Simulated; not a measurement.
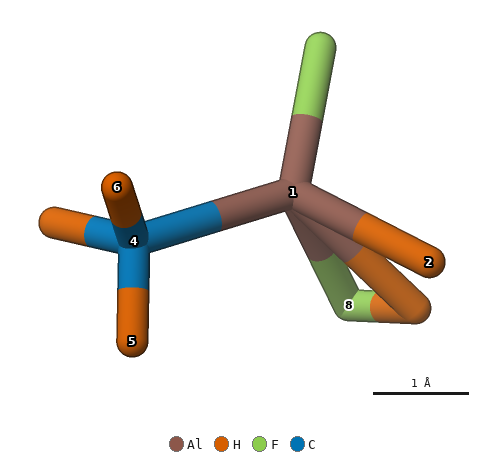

The structure as given in the input (stick view, seen at a tilt; atoms are numbered from 1 in the order of the input). Sticks mark near contacts. Bond lengths as drawn: Al–C 1.93 Å, Al–F 1.64 to 1.89 Å, Al–H 1.70 to 1.85 Å, C–H 1.09 Å and F–H 1.06 Å.

# Molecular dynamics, with input and output: CH$_{5}$AlF$_{2}$ (part 1 of 5)

System: CH$_{5}$AlF$_{2}$.
Method: RKS BHLYP/6-31G*.

It belongs to a series of runs on one base structure; here: dynamics from the highest image of the converged band. Figures and captions count atoms from 1; the log counts them from 0 in places.

Output
```
Engine: dft, aarch64-unknown-linux-gnu
Functional definition: BHLYP
  parameter a = 0.5
  exchange = (1 - a)*b88_x + a*exact_x
  correlation = lyp_c
773 factors; integrals over basis functions are off by at most 4.3e-4 eV
mean field evaluation 1: about -13143.4201 eV, gradient 5.0e1 eV
mean field evaluation 2: about -13143.6822 eV, gradient 5.1e1 eV
mean field evaluation 4: about -13148.0115 eV, gradient 1.4e0 eV
mean field evaluation 8: about -13148.0426 eV, gradient 2.3e-2 eV
mean field -13148.04255933 eV, -483.1816519921 hartree, gradient 1.4e-5 eV, S^2 0.000000; 0 other end points of the search recorded, 0 dependent functions left out
the calculation of the forces begins
reference -13148.04273053 eV, -483.1816582834 hartree; 21, 21 occupied and 53, 53 virtual orbitals, 773 factors
md step     0: t =     0.00 fs  T =   300.0 K  F+E_penalty+E_count = -13148.04255933 eV  E_kin = 0.271446 eV  conserved = -13147.77111333 eV  (24 SCF iters)
these checks for a lower state are left out or cut short: starts, cluster_reference, orbital_swaps, neighbouring_geometries, increment
773 factors; integrals over basis functions are off by at most 4.3e-4 eV
mean field evaluation 16: about -13148.0360 eV, gradient 7.4e-1 eV
mean field -13148.03799780 eV, -483.1814843589 hartree, gradient 1.9e-5 eV, S^2 0.000000; 0 other end points of the search recorded, 0 dependent functions left out
the calculation of the forces begins
reference -13148.03816892 eV, -483.1814906473 hartree; 21, 21 occupied and 53, 53 virtual orbitals, 773 factors
md step     1: t =     0.50 fs  T =   295.0 K  F+E_penalty+E_count = -13148.03799780 eV  E_kin = 0.266931 eV  conserved = -13147.77106702 eV  (23 SCF iters)
[... from here on the SCF iterations and repeated set-up lines of each step are left out, up to the last step ...]
md step     2: t =     1.00 fs  T =   283.1 K  F+E_penalty+E_count = -13148.02708780 eV  E_kin = 0.256146 eV  conserved = -13147.77094148 eV  (24 SCF iters)
md step     3: t =     1.50 fs  T =   266.4 K  F+E_penalty+E_count = -13148.01179558 eV  E_kin = 0.241024 eV  conserved = -13147.77077117 eV  (24 SCF iters)
md step     4: t =     2.00 fs  T =   247.7 K  F+E_penalty+E_count = -13147.99477114 eV  E_kin = 0.224161 eV  conserved = -13147.77061034 eV  (24 SCF iters)
md step     5: t =     2.50 fs  T =   229.9 K  F+E_penalty+E_count = -13147.97851356 eV  E_kin = 0.208003 eV  conserved = -13147.77051024 eV  (23 SCF iters)
md step     6: t =     3.00 fs  T =   214.5 K  F+E_penalty+E_count = -13147.96458960 eV  E_kin = 0.194095 eV  conserved = -13147.77049415 eV  (23 SCF iters)
md step     7: t =     3.50 fs  T =   202.0 K  F+E_penalty+E_count = -13147.95327612 eV  E_kin = 0.182729 eV  conserved = -13147.77054708 eV  (23 SCF iters)
md step     8: t =     4.00 fs  T =   191.4 K  F+E_penalty+E_count = -13147.94378079 eV  E_kin = 0.173154 eV  conserved = -13147.77062679 eV  (23 SCF iters)
md step     9: t =     4.50 fs  T =   181.5 K  F+E_penalty+E_count = -13147.93487938 eV  E_kin = 0.164192 eV  conserved = -13147.77068780 eV  (23 SCF iters)
md step    10: t =     5.00 fs  T =   171.2 K  F+E_penalty+E_count = -13147.92561431 eV  E_kin = 0.154912 eV  conserved = -13147.77070186 eV  (23 SCF iters)
md step    11: t =     5.50 fs  T =   160.3 K  F+E_penalty+E_count = -13147.91574207 eV  E_kin = 0.145077 eV  conserved = -13147.77066514 eV  (23 SCF iters)
md step    12: t =     6.00 fs  T =   149.4 K  F+E_penalty+E_count = -13147.90581023 eV  E_kin = 0.135217 eV  conserved = -13147.77059305 eV  (23 SCF iters)
md step    13: t =     6.50 fs  T =   139.7 K  F+E_penalty+E_count = -13147.89692989 eV  E_kin = 0.126420 eV  conserved = -13147.77051014 eV  (23 SCF iters)
md step    14: t =     7.00 fs  T =   132.6 K  F+E_penalty+E_count = -13147.89039454 eV  E_kin = 0.119953 eV  conserved = -13147.77044115 eV  (23 SCF iters)
md step    15: t =     7.50 fs  T =   129.2 K  F+E_penalty+E_count = -13147.88728860 eV  E_kin = 0.116884 eV  conserved = -13147.77040483 eV  (22 SCF iters)
md step    16: t =     8.00 fs  T =   130.2 K  F+E_penalty+E_count = -13147.88818429 eV  E_kin = 0.117773 eV  conserved = -13147.77041124 eV  (23 SCF iters)
md step    17: t =     8.50 fs  T =   135.4 K  F+E_penalty+E_count = -13147.89297856 eV  E_kin = 0.122518 eV  conserved = -13147.77046026 eV  (23 SCF iters)
md step    18: t =     9.00 fs  T =   144.1 K  F+E_penalty+E_count = -13147.90089560 eV  E_kin = 0.130354 eV  conserved = -13147.77054127 eV  (23 SCF iters)
md step    19: t =     9.50 fs  T =   154.8 K  F+E_penalty+E_count = -13147.91066042 eV  E_kin = 0.140027 eV  conserved = -13147.77063381 eV  (24 SCF iters)
md step    20: t =    10.00 fs  T =   165.9 K  F+E_penalty+E_count = -13147.92082717 eV  E_kin = 0.150116 eV  conserved = -13147.77071093 eV  (25 SCF iters)
md step    21: t =    10.50 fs  T =   176.2 K  F+E_penalty+E_count = -13147.93020380 eV  E_kin = 0.159457 eV  conserved = -13147.77074650 eV  (23 SCF iters)
md step    22: t =    11.00 fs  T =   185.2 K  F+E_penalty+E_count = -13147.93825490 eV  E_kin = 0.167529 eV  conserved = -13147.77072592 eV  (24 SCF iters)
md step    23: t =    11.50 fs  T =   193.0 K  F+E_penalty+E_count = -13147.94531294 eV  E_kin = 0.174655 eV  conserved = -13147.77065757 eV  (24 SCF iters)
md step    24: t =    12.00 fs  T =   201.0 K  F+E_penalty+E_count = -13147.95243413 eV  E_kin = 0.181858 eV  conserved = -13147.77057622 eV  (29 SCF iters)
md step    25: t =    12.50 fs  T =   210.3 K  F+E_penalty+E_count = -13147.96085797 eV  E_kin = 0.190326 eV  conserved = -13147.77053189 eV  (29 SCF iters)
md step    26: t =    13.00 fs  T =   221.8 K  F+E_penalty+E_count = -13147.97124967 eV  E_kin = 0.200685 eV  conserved = -13147.77056474 eV  (29 SCF iters)
md step    27: t =    13.50 fs  T =   234.8 K  F+E_penalty+E_count = -13147.98310203 eV  E_kin = 0.212422 eV  conserved = -13147.77068029 eV  (29 SCF iters)
md step    28: t =    14.00 fs  T =   247.4 K  F+E_penalty+E_count = -13147.99466942 eV  E_kin = 0.223830 eV  conserved = -13147.77083986 eV  (29 SCF iters)
md step    29: t =    14.50 fs  T =   257.1 K  F+E_penalty+E_count = -13148.00356287 eV  E_kin = 0.232587 eV  conserved = -13147.77097558 eV  (29 SCF iters)
md step    30: t =    15.00 fs  T =   261.7 K  F+E_penalty+E_count = -13148.00778205 eV  E_kin = 0.236762 eV  conserved = -13147.77102027 eV  (28 SCF iters)
md step    31: t =    15.50 fs  T =   260.6 K  F+E_penalty+E_count = -13148.00672673 eV  E_kin = 0.235787 eV  conserved = -13147.77093925 eV  (29 SCF iters)
md step    32: t =    16.00 fs  T =   255.2 K  F+E_penalty+E_count = -13148.00170220 eV  E_kin = 0.230950 eV  conserved = -13147.77075203 eV  (29 SCF iters)
md step    33: t =    16.50 fs  T =   248.7 K  F+E_penalty+E_count = -13147.99559754 eV  E_kin = 0.225065 eV  conserved = -13147.77053263 eV  (29 SCF iters)
md step    34: t =    17.00 fs  T =   244.7 K  F+E_penalty+E_count = -13147.99175175 eV  E_kin = 0.221372 eV  conserved = -13147.77037960 eV  (29 SCF iters)
md step    35: t =    17.50 fs  T =   245.5 K  F+E_penalty+E_count = -13147.99247663 eV  E_kin = 0.222114 eV  conserved = -13147.77036305 eV  (29 SCF iters)
md step    36: t =    18.00 fs  T =   251.5 K  F+E_penalty+E_count = -13147.99801956 eV  E_kin = 0.227536 eV  conserved = -13147.77048340 eV  (30 SCF iters)
md step    37: t =    18.50 fs  T =   260.7 K  F+E_penalty+E_count = -13148.00656483 eV  E_kin = 0.235890 eV  conserved = -13147.77067438 eV  (29 SCF iters)
md step    38: t =    19.00 fs  T =   270.1 K  F+E_penalty+E_count = -13148.01522108 eV  E_kin = 0.244372 eV  conserved = -13147.77084862 eV  (24 SCF iters)
md step    39: t =    19.50 fs  T =   276.7 K  F+E_penalty+E_count = -13148.02134479 eV  E_kin = 0.250401 eV  conserved = -13147.77094408 eV  (30 SCF iters)
md step    40: t =    20.00 fs  T =   279.1 K  F+E_penalty+E_count = -13148.02350871 eV  E_kin = 0.252567 eV  conserved = -13147.77094156 eV  (29 SCF iters)
md step    41: t =    20.50 fs  T =   277.4 K  F+E_penalty+E_count = -13148.02182431 eV  E_kin = 0.250968 eV  conserved = -13147.77085604 eV  (30 SCF iters)
md step    42: t =    21.00 fs  T =   273.0 K  F+E_penalty+E_count = -13148.01772196 eV  E_kin = 0.247001 eV  conserved = -13147.77072102 eV  (30 SCF iters)
md step    43: t =    21.50 fs  T =   268.4 K  F+E_penalty+E_count = -13148.01341417 eV  E_kin = 0.242835 eV  conserved = -13147.77057943 eV  (30 SCF iters)
md step    44: t =    22.00 fs  T =   266.0 K  F+E_penalty+E_count = -13148.01118879 eV  E_kin = 0.240707 eV  conserved = -13147.77048140 eV  (29 SCF iters)
md step    45: t =    22.50 fs  T =   267.6 K  F+E_penalty+E_count = -13148.01260552 eV  E_kin = 0.242131 eV  conserved = -13147.77047483 eV  (29 SCF iters)
md step    46: t =    23.00 fs  T =   273.2 K  F+E_penalty+E_count = -13148.01775969 eV  E_kin = 0.247176 eV  conserved = -13147.77058330 eV  (29 SCF iters)
md step    47: t =    23.50 fs  T =   280.9 K  F+E_penalty+E_count = -13148.02496305 eV  E_kin = 0.254186 eV  conserved = -13147.77077672 eV  (28 SCF iters)
md step    48: t =    24.00 fs  T =   287.7 K  F+E_penalty+E_count = -13148.03125834 eV  E_kin = 0.260296 eV  conserved = -13147.77096234 eV  (28 SCF iters)
md step    49: t =    24.50 fs  T =   290.5 K  F+E_penalty+E_count = -13148.03385717 eV  E_kin = 0.262834 eV  conserved = -13147.77102271 eV  (29 SCF iters)
md step    50: t =    25.00 fs  T =   288.4 K  F+E_penalty+E_count = -13148.03187937 eV  E_kin = 0.260979 eV  conserved = -13147.77090060 eV  (29 SCF iters)
md step    51: t =    25.50 fs  T =   283.5 K  F+E_penalty+E_count = -13148.02714399 eV  E_kin = 0.256475 eV  conserved = -13147.77066876 eV  (29 SCF iters)
md step    52: t =    26.00 fs  T =   279.1 K  F+E_penalty+E_count = -13148.02305093 eV  E_kin = 0.252553 eV  conserved = -13147.77049780 eV  (30 SCF iters)
md step    53: t =    26.50 fs  T =   278.0 K  F+E_penalty+E_count = -13148.02208246 eV  E_kin = 0.251565 eV  conserved = -13147.77051709 eV  (30 SCF iters)
md step    54: t =    27.00 fs  T =   279.9 K  F+E_penalty+E_count = -13148.02394015 eV  E_kin = 0.253243 eV  conserved = -13147.77069711 eV  (30 SCF iters)
md step    55: t =    27.50 fs  T =   281.9 K  F+E_penalty+E_count = -13148.02596888 eV  E_kin = 0.255084 eV  conserved = -13147.77088506 eV  (26 SCF iters)
md step    56: t =    28.00 fs  T =   281.2 K  F+E_penalty+E_count = -13148.02538350 eV  E_kin = 0.254439 eV  conserved = -13147.77094405 eV  (30 SCF iters)
md step    57: t =    28.50 fs  T =   276.8 K  F+E_penalty+E_count = -13148.02131674 eV  E_kin = 0.250470 eV  conserved = -13147.77084682 eV  (30 SCF iters)
md step    58: t =    29.00 fs  T =   270.3 K  F+E_penalty+E_count = -13148.01528021 eV  E_kin = 0.244617 eV  conserved = -13147.77066327 eV  (30 SCF iters)
md step    59: t =    29.50 fs  T =   264.9 K  F+E_penalty+E_count = -13148.01014117 eV  E_kin = 0.239646 eV  conserved = -13147.77049512 eV  (24 SCF iters)
md step    60: t =    30.00 fs  T =   263.2 K  F+E_penalty+E_count = -13148.00855715 eV  E_kin = 0.238136 eV  conserved = -13147.77042141 eV  (24 SCF iters)
md step    61: t =    30.50 fs  T =   266.6 K  F+E_penalty+E_count = -13148.01171516 eV  E_kin = 0.241239 eV  conserved = -13147.77047602 eV  (24 SCF iters)
md step    62: t =    31.00 fs  T =   274.2 K  F+E_penalty+E_count = -13148.01877548 eV  E_kin = 0.248131 eV  conserved = -13147.77064446 eV  (24 SCF iters)
md step    63: t =    31.50 fs  T =   283.2 K  F+E_penalty+E_count = -13148.02709703 eV  E_kin = 0.256228 eV  conserved = -13147.77086909 eV  (24 SCF iters)
md step    64: t =    32.00 fs  T =   289.7 K  F+E_penalty+E_count = -13148.03317351 eV  E_kin = 0.262116 eV  conserved = -13147.77105798 eV  (30 SCF iters)
md step    65: t =    32.50 fs  T =   290.7 K  F+E_penalty+E_count = -13148.03410986 eV  E_kin = 0.263003 eV  conserved = -13147.77110707 eV  (29 SCF iters)
md step    66: t =    33.00 fs  T =   285.5 K  F+E_penalty+E_count = -13148.02923767 eV  E_kin = 0.258288 eV  conserved = -13147.77094957 eV  (29 SCF iters)
md step    67: t =    33.50 fs  T =   276.8 K  F+E_penalty+E_count = -13148.02107910 eV  E_kin = 0.250456 eV  conserved = -13147.77062338 eV  (30 SCF iters)
md step    68: t =    34.00 fs  T =   270.1 K  F+E_penalty+E_count = -13148.01466443 eV  E_kin = 0.244363 eV  conserved = -13147.77030107 eV  (22 SCF iters)
md step    69: t =    34.50 fs  T =   270.4 K  F+E_penalty+E_count = -13148.01486738 eV  E_kin = 0.244664 eV  conserved = -13147.77020355 eV  (24 SCF iters)
md step    70: t =    35.00 fs  T =   279.3 K  F+E_penalty+E_count = -13148.02311547 eV  E_kin = 0.252691 eV  conserved = -13147.77042409 eV  (23 SCF iters)
md step    71: t =    35.50 fs  T =   293.1 K  F+E_penalty+E_count = -13148.03604346 eV  E_kin = 0.265213 eV  conserved = -13147.77083006 eV  (23 SCF iters)
md step    72: t =    36.00 fs  T =   305.4 K  F+E_penalty+E_count = -13148.04745882 eV  E_kin = 0.276291 eV  conserved = -13147.77116748 eV  (30 SCF iters)
md step    73: t =    36.50 fs  T =   310.4 K  F+E_penalty+E_count = -13148.05212877 eV  E_kin = 0.280873 eV  conserved = -13147.77125624 eV  (30 SCF iters)
md step    74: t =    37.00 fs  T =   306.7 K  F+E_penalty+E_count = -13148.04856045 eV  E_kin = 0.277475 eV  conserved = -13147.77108568 eV  (29 SCF iters)
md step    75: t =    37.50 fs  T =   296.8 K  F+E_penalty+E_count = -13148.03927743 eV  E_kin = 0.268506 eV  conserved = -13147.77077131 eV  (24 SCF iters)
md step    76: t =    38.00 fs  T =   285.9 K  F+E_penalty+E_count = -13148.02911479 eV  E_kin = 0.258652 eV  conserved = -13147.77046318 eV  (24 SCF iters)
md step    77: t =    38.50 fs  T =   279.2 K  F+E_penalty+E_count = -13148.02288630 eV  E_kin = 0.252606 eV  conserved = -13147.77028001 eV  (22 SCF iters)
md step    78: t =    39.00 fs  T =   279.8 K  F+E_penalty+E_count = -13148.02347563 eV  E_kin = 0.253192 eV  conserved = -13147.77028368 eV  (22 SCF iters)
md step    79: t =    39.50 fs  T =   287.7 K  F+E_penalty+E_count = -13148.03082439 eV  E_kin = 0.260351 eV  conserved = -13147.77047335 eV  (23 SCF iters)
md step    80: t =    40.00 fs  T =   299.7 K  F+E_penalty+E_count = -13148.04195195 eV  E_kin = 0.271167 eV  conserved = -13147.77078448 eV  (24 SCF iters)
md step    81: t =    40.50 fs  T =   310.5 K  F+E_penalty+E_count = -13148.05202225 eV  E_kin = 0.280929 eV  conserved = -13147.77109346 eV  (24 SCF iters)
md step    82: t =    41.00 fs  T =   315.1 K  F+E_penalty+E_count = -13148.05632786 eV  E_kin = 0.285079 eV  conserved = -13147.77124839 eV  (30 SCF iters)
md step    83: t =    41.50 fs  T =   311.1 K  F+E_penalty+E_count = -13148.05263915 eV  E_kin = 0.281496 eV  conserved = -13147.77114340 eV  (29 SCF iters)
md step    84: t =    42.00 fs  T =   300.5 K  F+E_penalty+E_count = -13148.04273637 eV  E_kin = 0.271922 eV  conserved = -13147.77081436 eV  (24 SCF iters)
md step    85: t =    42.50 fs  T =   288.8 K  F+E_penalty+E_count = -13148.03175048 eV  E_kin = 0.261290 eV  conserved = -13147.77046069 eV  (24 SCF iters)
md step    86: t =    43.00 fs  T =   281.6 K  F+E_penalty+E_count = -13148.02511162 eV  E_kin = 0.254796 eV  conserved = -13147.77031607 eV  (23 SCF iters)
md step    87: t =    43.50 fs  T =   281.4 K  F+E_penalty+E_count = -13148.02507181 eV  E_kin = 0.254618 eV  conserved = -13147.77045426 eV  (22 SCF iters)
md step    88: t =    44.00 fs  T =   286.1 K  F+E_penalty+E_count = -13148.02959124 eV  E_kin = 0.258852 eV  conserved = -13147.77073950 eV  (23 SCF iters)
md step    89: t =    44.50 fs  T =   291.0 K  F+E_penalty+E_count = -13148.03430961 eV  E_kin = 0.263341 eV  conserved = -13147.77096878 eV  (22 SCF iters)
md step    90: t =    45.00 fs  T =   292.4 K  F+E_penalty+E_count = -13148.03559588 eV  E_kin = 0.264566 eV  conserved = -13147.77103018 eV  (29 SCF iters)
md step    91: t =    45.50 fs  T =   288.9 K  F+E_penalty+E_count = -13148.03234392 eV  E_kin = 0.261408 eV  conserved = -13147.77093570 eV  (23 SCF iters)
md step    92: t =    46.00 fs  T =   282.0 K  F+E_penalty+E_count = -13148.02589903 eV  E_kin = 0.255133 eV  conserved = -13147.77076621 eV  (22 SCF iters)
md step    93: t =    46.50 fs  T =   274.4 K  F+E_penalty+E_count = -13148.01886303 eV  E_kin = 0.248257 eV  conserved = -13147.77060589 eV  (23 SCF iters)
md step    94: t =    47.00 fs  T =   268.8 K  F+E_penalty+E_count = -13148.01370895 eV  E_kin = 0.243185 eV  conserved = -13147.77052403 eV  (23 SCF iters)
md step    95: t =    47.50 fs  T =   266.5 K  F+E_penalty+E_count = -13148.01167825 eV  E_kin = 0.241122 eV  conserved = -13147.77055602 eV  (22 SCF iters)
md step    96: t =    48.00 fs  T =   266.9 K  F+E_penalty+E_count = -13148.01222639 eV  E_kin = 0.241533 eV  conserved = -13147.77069323 eV  (24 SCF iters)
md step    97: t =    48.50 fs  T =   267.8 K  F+E_penalty+E_count = -13148.01319835 eV  E_kin = 0.242325 eV  conserved = -13147.77087289 eV  (24 SCF iters)
md step    98: t =    49.00 fs  T =   266.2 K  F+E_penalty+E_count = -13148.01186308 eV  E_kin = 0.240878 eV  conserved = -13147.77098547 eV  (23 SCF iters)
md step    99: t =    49.50 fs  T =   260.5 K  F+E_penalty+E_count = -13148.00661893 eV  E_kin = 0.235694 eV  conserved = -13147.77092542 eV  (24 SCF iters)
md step   100: t =    50.00 fs  T =   251.8 K  F+E_penalty+E_count = -13147.99854193 eV  E_kin = 0.227860 eV  conserved = -13147.77068146 eV  (24 SCF iters)
md step   101: t =    50.50 fs  T =   244.3 K  F+E_penalty+E_count = -13147.99142984 eV  E_kin = 0.221031 eV  conserved = -13147.77039899 eV  (23 SCF iters)
md step   102: t =    51.00 fs  T =   242.3 K  F+E_penalty+E_count = -13147.98954114 eV  E_kin = 0.219235 eV  conserved = -13147.77030593 eV  (22 SCF iters)
md step   103: t =    51.50 fs  T =   247.2 K  F+E_penalty+E_count = -13147.99422719 eV  E_kin = 0.223713 eV  conserved = -13147.77051381 eV  (23 SCF iters)
md step   104: t =    52.00 fs  T =   255.8 K  F+E_penalty+E_count = -13148.00233989 eV  E_kin = 0.231446 eV  conserved = -13147.77089353 eV  (24 SCF iters)
md step   105: t =    52.50 fs  T =   261.9 K  F+E_penalty+E_count = -13148.00814496 eV  E_kin = 0.236962 eV  conserved = -13147.77118274 eV  (30 SCF iters)
md step   106: t =    53.00 fs  T =   260.8 K  F+E_penalty+E_count = -13148.00721486 eV  E_kin = 0.236012 eV  conserved = -13147.77120274 eV  (30 SCF iters)
md step   107: t =    53.50 fs  T =   252.2 K  F+E_penalty+E_count = -13147.99917443 eV  E_kin = 0.228212 eV  conserved = -13147.77096282 eV  (30 SCF iters)
md step   108: t =    54.00 fs  T =   239.9 K  F+E_penalty+E_count = -13147.98765485 eV  E_kin = 0.217044 eV  conserved = -13147.77061066 eV  (24 SCF iters)
md step   109: t =    54.50 fs  T =   229.6 K  F+E_penalty+E_count = -13147.97808771 eV  E_kin = 0.207765 eV  conserved = -13147.77032300 eV  (23 SCF iters)
md step   110: t =    55.00 fs  T =   226.3 K  F+E_penalty+E_count = -13147.97496160 eV  E_kin = 0.204739 eV  conserved = -13147.77022266 eV  (23 SCF iters)
md step   111: t =    55.50 fs  T =   231.6 K  F+E_penalty+E_count = -13147.97985959 eV  E_kin = 0.209515 eV  conserved = -13147.77034431 eV  (23 SCF iters)
md step   112: t =    56.00 fs  T =   243.4 K  F+E_penalty+E_count = -13147.99087216 eV  E_kin = 0.220235 eV  conserved = -13147.77063705 eV  (24 SCF iters)
md step   113: t =    56.50 fs  T =   256.9 K  F+E_penalty+E_count = -13148.00339119 eV  E_kin = 0.232406 eV  conserved = -13147.77098495 eV  (24 SCF iters)
md step   114: t =    57.00 fs  T =   266.1 K  F+E_penalty+E_count = -13148.01196601 eV  E_kin = 0.240730 eV  conserved = -13147.77123647 eV  (29 SCF iters)
md step   115: t =    57.50 fs  T =   266.9 K  F+E_penalty+E_count = -13148.01271005 eV  E_kin = 0.241457 eV  conserved = -13147.77125271 eV  (30 SCF iters)
md step   116: t =    58.00 fs  T =   259.1 K  F+E_penalty+E_count = -13148.00543540 eV  E_kin = 0.234449 eV  conserved = -13147.77098615 eV  (25 SCF iters)
md step   117: t =    58.50 fs  T =   247.3 K  F+E_penalty+E_count = -13147.99428521 eV  E_kin = 0.223729 eV  conserved = -13147.77055625 eV  (24 SCF iters)
md step   118: t =    59.00 fs  T =   238.3 K  F+E_penalty+E_count = -13147.98581849 eV  E_kin = 0.215596 eV  conserved = -13147.77022298 eV  (24 SCF iters)
```

The BHLYP/6-31G* dynamics run behind this (9 atoms in its input) took 9 min of wall time on one thread of Arm Neoverse V2, with a peak memory of 0.14 GiB. Command: `dft run input.yaml --threads 1 --pin off --max-ram 2048MiB --backend cpu --events-out ev --progress --plain --runs-dir out`. The host was shared, and the program was a development build.
